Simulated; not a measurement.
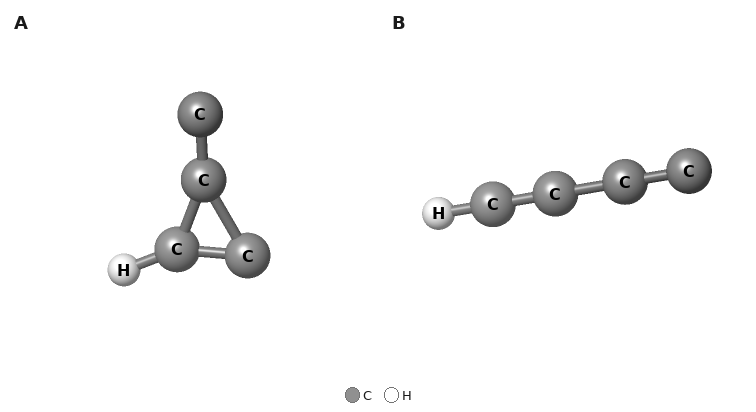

2 stationary structures of one formula. Charge −1, singlet. Geometries: PBE0-D4/def2-TZVPD. Electronic energies: RHF-CCSD(T) (frozen core)/def2-TZVPPD, without zero-point energy. No frequency run is at hand to confirm each as a minimum.

**Which is lowest in energy, and by how much?**

B is lowest (C∞v); A lies 2.141 eV above it (Cs).

Give E(B) − E(A) in eV at these levels too: PBE0-D4/def2-TZVPD; B3LYP-D4/def2-TZVPPD; r2SCAN-D4/def2-TZVPPD; PBE0-D4/def2-TZVPPD; ωB97M-V/def2-TZVPPD; RHF-CCSD(T) (frozen core)/def2-TZVPPD; PBE-D4/def2-TZVPPD.

| level | E(B) − E(A) (eV) |
| --- | --- |
| PBE0-D4/def2-TZVPD | −2.074 |
| B3LYP-D4/def2-TZVPPD | −2.227 |
| r2SCAN-D4/def2-TZVPPD | −2.139 |
| PBE0-D4/def2-TZVPPD | −2.075 |
| ωB97M-V/def2-TZVPPD | −2.017 |
| RHF-CCSD(T) (frozen core)/def2-TZVPPD | −2.141 |
| PBE-D4/def2-TZVPPD | −2.096 |

Time and hardware: 14 timed runs behind this (inputs of 5 atoms) took 1.2 to 19 s of wall time each (median 2.6 s), on 2 threads of Arm Neoverse V2. The hosts were shared, and the program was a development build.
